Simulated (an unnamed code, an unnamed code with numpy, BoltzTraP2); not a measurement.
## K3SeF (invented, antiperovskite type): Seebeck coefficient, 600 K against p-type doping, fitted and tested on a withheld row

System: K3SeF (invented, antiperovskite type), 1 F, 1 Se and 3 K in the cell, space group Pm-3m. Cell as run: a = 6.175, b = 6.175, c = 6.175 Å, angles 90.0, 90.0, 90.0°, 5 atoms. From the study “Carriers in K3SeF (invented, antiperovskite type)”.

Method: DFT PBE, scalar-relativistic, plane waves, PAW (unnamed code). Settings shared by all rows: cutoff 420 eV. The valence top is 3-fold degenerate, so holes have several branches whose masses depend on direction. Spin–orbit coupling, left out here, would split a branch off, which lowers the hole density of states and the p-type Seebeck coefficient. Semilocal functionals usually give gaps that are too small, and light masses that are too light along with them. Spin–orbit coupling is left out, which can shift and split bands of the heavier elements. The structure was built on a prototype and is not known to exist; its stability against other structures was not tested.

Boltzmann transport in rigid bands with a constant relaxation time, without phonon drag. Mean of the diagonal.

The table, with one value held back:

| p-type doping (cm⁻³) | Seebeck coefficient, 600 K (μV/K) |
| --- | --- |
| 1.000e17 | 1005.3 |
| 1.000e18 | 806.9 |
| 3.000e18 | 712.2 |
| 1.000e19 | 608.5 |
| 3.000e19 | 513.9 |
| 1.000e20 | 410.2 |
| 3.000e20 | 315.8 |
| 1.000e21 | ? |

What Seebeck coefficient, 600 K should the row at p-type doping = 1.000e21 cm⁻³ hold? Fit a suitable law to the other rows.

**Law.** For a non-degenerate semiconductor the Seebeck coefficient moves by (k/e) ln 10 = 198 μV/K for each decade of carriers, a straight line in log10 n. Only rows with |S| over 200 μV/K (a picked bound, near the onset of degeneracy) and past any maximum of |S| are used. In symbols, S = c0 + c1 log10 n, with Seebeck coefficient, 600 K in μV/K.

**Fit.** Least squares on 7 rows: the means are 18.9187 for log10 n and 624.686 for the value; the sums about the means are Sxx = 8.63634 and Sxy = -1712.77. So c1 = Sxy/Sxx = -198.321 and c0 = 624.686 − c1 × 18.9187 = 4376.67.

| p-type doping (cm⁻³) | log10 n | computed | fit | computed − fit |
| --- | --- | --- | --- | --- |
| 1.000e17 | 17 | 1005.3 | 1005.21 | 0.09 |
| 1.000e18 | 18 | 806.9 | 806.89 | 0.01 |
| 3.000e18 | 18.477 | 712.2 | 712.29 | -0.09 |
| 1.000e19 | 19 | 608.5 | 608.57 | -0.07 |
| 3.000e19 | 19.477 | 513.9 | 513.97 | -0.07 |
| 1.000e20 | 20 | 410.2 | 410.25 | -0.05 |
| 3.000e20 | 20.477 | 315.8 | 315.65 | 0.15 |

The slope is -198 μV/K a decade, 100 % of the non-degenerate 198.

**Prediction.** At p-type doping = 1.000e21 cm⁻³, log10 n = 21, so the law predicts 211.93 μV/K. The computed value is 212.4 μV/K, 0.47 above the prediction (0.2 % of it). The row lies beyond the fitted rows, so this is an extrapolation. The miss is 5.5 times the rms residual of the fit, 0.09.

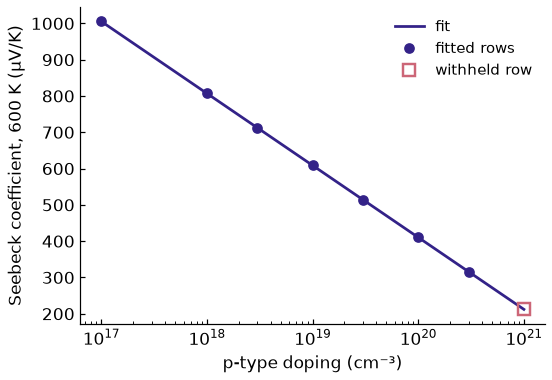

The rows, the fitted law and the withheld row.

Wall times in the study that this comes from, which may hold more runs than are used here (unnamed code, PBE, K3SeF, 5 atoms, cutoff 420 eV), all on 4 threads of AMD EPYC 9R45 (Zen 5), shared host:

| run | k-mesh | dense mesh | runs | wall time |
| --- | --- | --- | --- | --- |
| SCF | 4×4×4 | – | 1 | 0.57 s |
| cell relaxation | 4×4×4 | – | 1 | 4.4 s |
| cell relaxation | 6×6×6 | – | 2 | 1.5 to 1.6 s each |
| SCF | 6×6×6 | – | 1 | 1.4 s |
| SCF, dense-mesh levels and bands, from a saved state | 6×6×6 | 8×8×8 | 1 | 2 s |
| SCF and states at listed k-points, from a saved state | 6×6×6 | – | 1 | 3.1 s |

[Hosts, paths, dates, database ids (printed as entryN), source tags and the programs' standing remarks are cut or masked in the printed files.]
